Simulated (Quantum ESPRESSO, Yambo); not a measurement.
Two runs on SnS2 (1T monolayer).

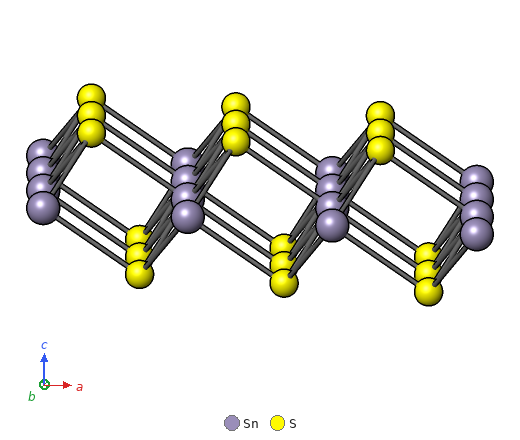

The structure (tin purple, sulfur yellow). 3×3×1 cells are drawn. Some periodic images of atoms are drawn too.

The cell holds 3 atoms: 1 Sn and 2 S. Cell: a = 3.705 Å, b = 3.705 Å, c = 15.000 Å, α = 90.0°, β = 90.0°, γ = 120.0°. Vacuum lies along c.

```
Sn S
1.0
     3.70497    0.00000    0.00000
    -1.85248    3.20859    0.00000
     0.00000    0.00000   15.00000
Sn S
1 2
Direct
  0.00000 0.00000 0.50000
  0.33333 0.66667 0.59869
  0.66667 0.33333 0.40131
```

The structure was relaxed with PBE. The runs that relaxed it are not among those shown.

The first (Yambo, G0W0 on PBE, norm-conserving files, 6×6×1 mesh, 234 bands, screening to 176.9 eV, Godby-Needs plasmon pole) moved the gap on the mesh from 1.56 eV to 3.08 eV.

What gap does the second give (Yambo, one-shot Hartree-Fock on PBE, norm-conserving files, 6×6×1 mesh, 234 bands, static)?

7.46 eV, that is +4.38 eV from the first. Without screening, exchange opens the gap far too much.

The many-body steps are scalar-relativistic: spin-orbit coupling is not in them.

Measured cost of this study's runs, whether or not they are used above (SnS2, 3 atoms, cutoff 84 Ry), all on 4 MPI ranks of Arm Neoverse V1, shared host:

| program | run | level | k-mesh | bands | wall time |
| --- | --- | --- | --- | --- | --- |
| Quantum ESPRESSO's pw.x | SCF | PBE | 9×9×1 | – | 29 s |
| Quantum ESPRESSO's pw.x | states at fixed density | PBE | 6×6×1 | 484 | 4.9 min |

Each time is that of one step. Some steps read the files of earlier runs, which need not all be listed here.

[Paths, hosts, dates, memory and timing lines, banners, echoed tables and standing remarks are left out of the program output.]

[Logs are printed without paths, hosts, clocks, repeated set-up lines and the standing remarks that a program may print on its own settings, such as how far it seeks lower states.]

[Runs of the session that timed out or met a known fault of the program may be left out.]

[Hosts, paths, dates, database ids (printed as entryN), source tags and the programs' standing remarks are cut or masked in the printed files.]

[This study's Quantum ESPRESSO runs used version 7.5.]
